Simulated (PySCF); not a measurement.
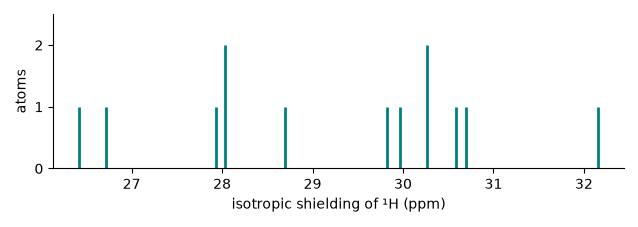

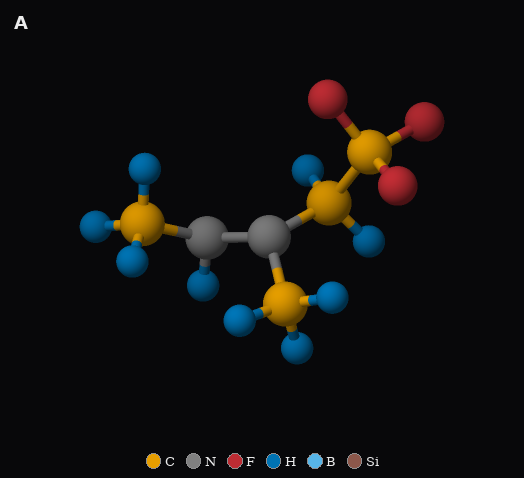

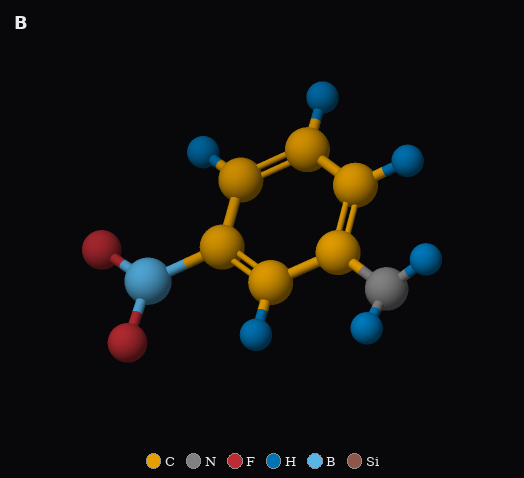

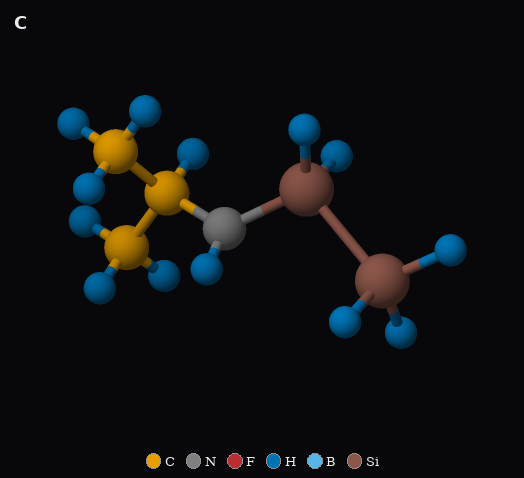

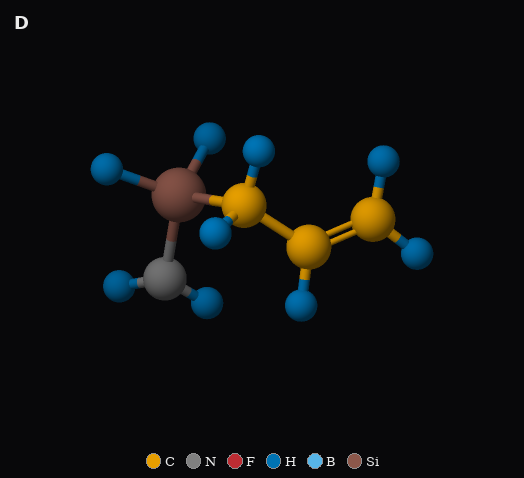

The sticks are computed shieldings of one of the molecules, for one fixed geometry (PBE0-D3(BJ)/def2-SVP) with near-equal lines merged to their mean. Low shielding means a high chemical shift. Method: GIAO B97-2/pcSseg-1 NMR shielding, non-relativistic, gas phase (PySCF 2.14.0).

> Match the spectrum to a structure.

C, `CC(C)N[SiH2][SiH3]`. Its 13 H atoms give lines at 26.42, 26.71, 27.93, 28.03 (2 atoms), 28.69, 29.83, 29.96, 30.27 (2 atoms), 30.59, 30.70, 32.15 ppm.

Cost: 4 timed runs behind this (B97-2/pcSseg-1 NMR shielding; inputs of 14 to 19 atoms) took 19 to 55 s of wall time each, on one thread of Arm Neoverse N1. The hosts were shared with other jobs, which can slow a run.
